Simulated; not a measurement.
# Neighbours in BeH₂, shell by shell

BeH₂ in the trigonal space group P3̄m1, a = 2.310 Å and c = 4.110 Å. Cell and atoms were relaxed with PBEsol.

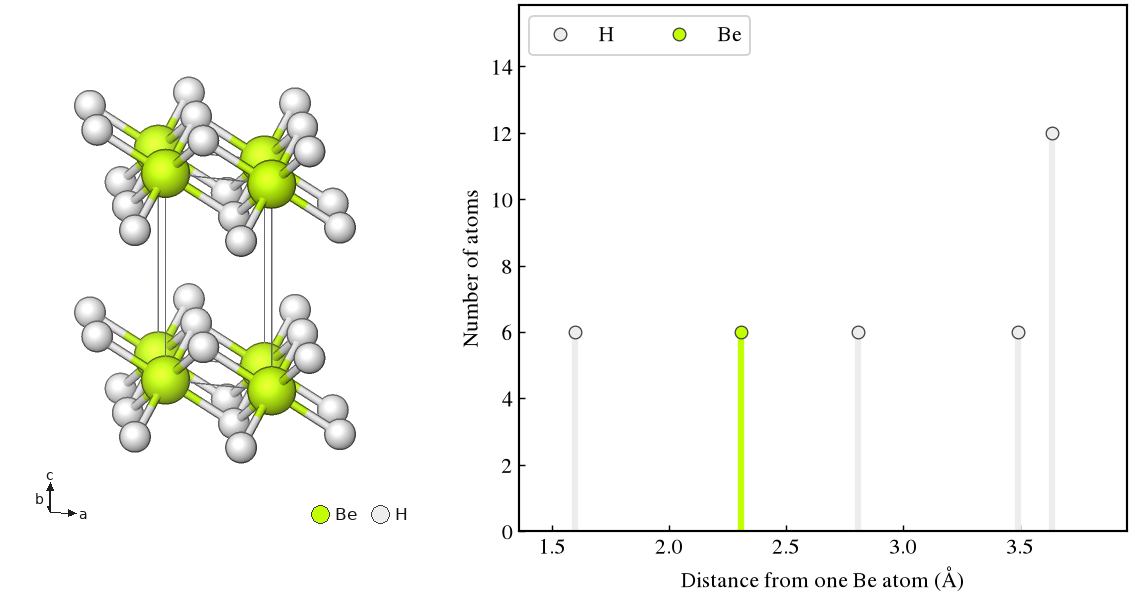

Counting outward from one Be, the atoms come in shells: 6 H at 1.60 Å, 6 Be at 2.31 Å, 6 H at 2.81 Å and 6 H at 3.49 Å. A pair distribution function has its peaks at these distances, each broadened by the atoms' motion. The nearest other Be atoms lie 2.31 Å away, 1.44 times as far as the first shell.

| distance (Å) | element | atoms |
| --- | --- | --- |
| 1.599 | H | 6 |
| 2.310 | Be | 6 |
| 2.810 | H | 6 |
| 3.493 | H | 6 |
| 3.638 | H | 12 |

This arrangement was built for the calculation; it isn't taken from a measured crystal.

The run (cell relaxation, PBEsol, BeH2, 3 atoms, k-mesh 12×12×6, cutoff 420 eV) took 9.9 s on 4 threads of Arm Neoverse N1, shared host.
